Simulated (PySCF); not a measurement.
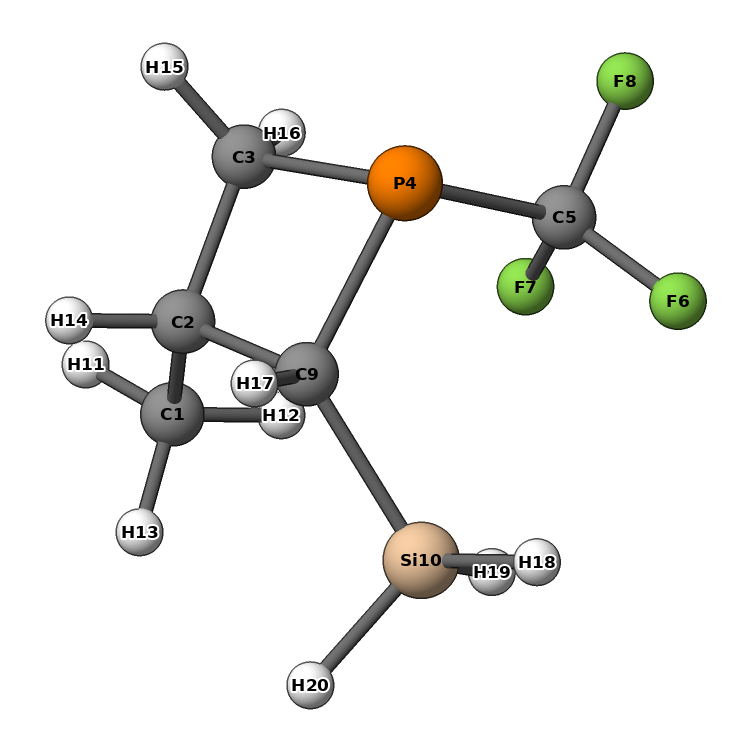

The questions are on isotropic NMR shieldings of the C atoms. The computed structure is the end point of a GFN2-xTB optimisation. No frequency run is at hand to confirm it as a minimum. Level of theory: GIAO PBE0/pcSseg-1 NMR shielding, non-relativistic, gas phase (PySCF 2.14.0).

> Which C atom is the most shielded (lowest chemical shift)?

C9 (168.8 ppm).

> Which C atom is the least shielded (highest chemical shift)?

C5 (42.2 ppm).

> How wide is the range of C shifts?

126.6 ppm.

Give the isotropic NMR shieldings of the C atoms atom by atom.

| atom | σ (ppm) |
| --- | --- |
| C1 | 164.5 |
| C2 | 151.1 |
| C3 | 161.7 |
| C5 | 42.2 |
| C9 | 168.8 |

The geometry is semi-empirical. Around P, Si such bond lengths and angles can be off by a tenth of an ångström or more and by several degrees, and values that hang on the shape move with them.

Timing: the PBE0/pcSseg-1 NMR shielding run behind this (20 atoms in its input) took 2.6 min of wall time on one thread (processor not recorded).
